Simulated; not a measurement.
# Bands of ZrS₂ along high-symmetry lines

A single layer of ZrS₂ with a hexagonal cell, 3.1 Å from its lowest to its highest nuclei, a = 3.525 Å in the plane. These bands were computed with PBEsol (a plane-wave cutoff of 420 eV and 6 × 6 × 1 k-points). Dots are the computed points. Zero is the top of the valence band.

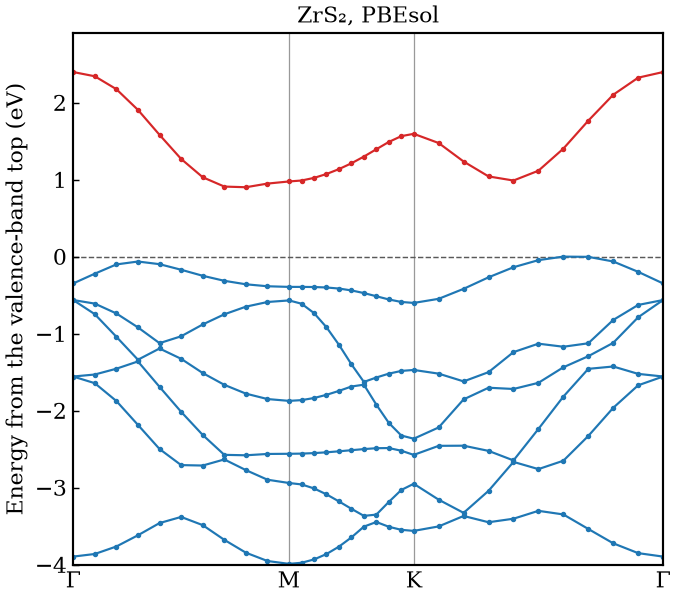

On the lines shown, the highest filled state is between Γ and K (about 40 % of the way from Γ), the lowest empty one between M and Γ (about 20 % of the way from M). The gap between them is 0.90 eV and indirect; the smallest vertical gap is 1.13 eV, between K and Γ (about 40 % of the way from K). The top valence bands (6 of them) reach down to −4.0 eV. Gaps from PBEsol tend to fall short of measured ones, often by a third or more.

```
point  highest filled (eV)  lowest empty (eV)  difference (eV)
    Γ                −0.35               2.40             2.75
    M                −0.39               0.98             1.37
    K                −0.60               1.59             2.20
```

The run (SCF and bands, PBEsol, ZrS2, 3 atoms, k-mesh 6×6×1, cutoff 420 eV) took 3.4 s on 4 threads of Arm Neoverse V1, shared host.
